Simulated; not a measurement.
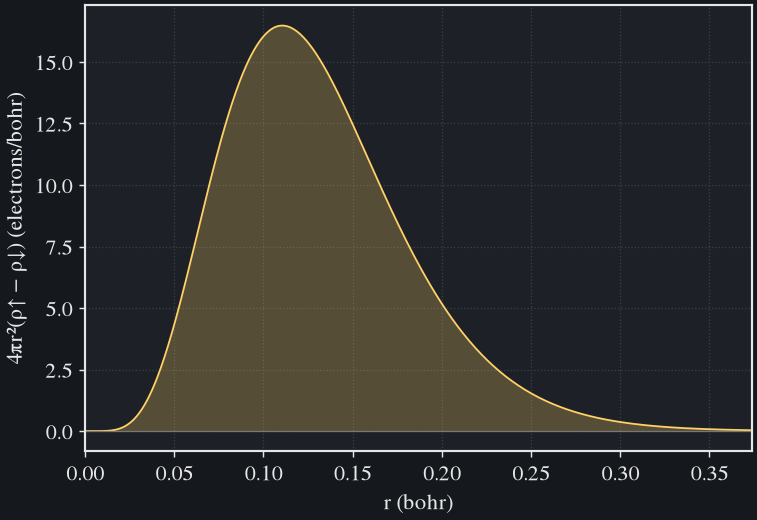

The U⁶⁶⁺ ion; electrons: [Ar] 3d8 (high spin). All numbers are computed, not measured: scalar-relativistic Kohn-Sham, SCAN, spin-polarised, spherical densities, finite nucleus (the in-house radial solver).

The plot shows the radial spin density.

> What does the plot show?

The curve integrates to 2 unpaired electrons, held by 3d (+2). Its largest value, 16.5 electrons/bohr, lies near r = 0.11 bohr. Regions of the opposite sign are negligible.

Run time: the run behind this needed 0.17 s of wall time on one thread (processor not recorded).
